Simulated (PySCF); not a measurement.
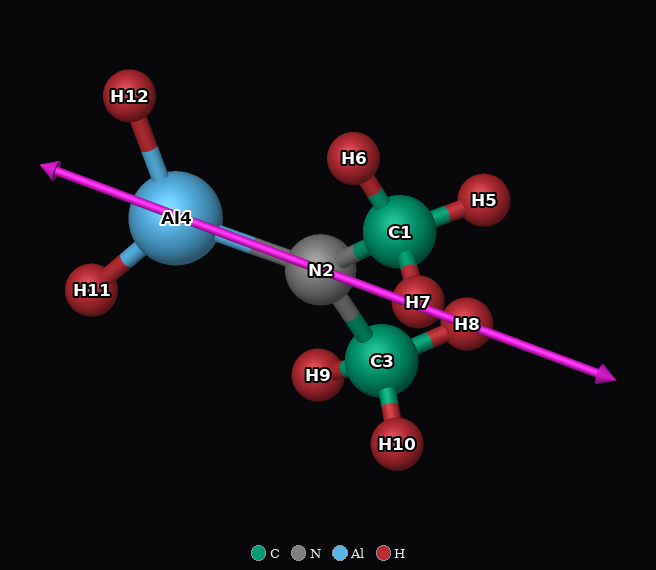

The double arrow shows the direction of the transition dipole to excited singlet state 1 (its length means nothing). Geometry: a frame of a GFN2-xTB molecular-dynamics simulation, not a minimum. Properties computed with TDDFT PBE0/def2-SVPD, vertical, gas phase, core orbitals frozen in the response (PySCF 2.14.0).

Question: How is the transition polarised?

Answer: Nearly parallel to the N2–Al4 bond.

Question: Where does the transition lie, and how strong is it?

Answer: 4.75 eV (261 nm), oscillator strength 0.10, mainly HOMO → LUMO (weight 0.98); transition dipole 2.41 D.

Run time: the TDDFT PBE0/def2-SVPD run behind this (12 atoms in its input) took 13 s of wall time on one thread (processor not recorded).
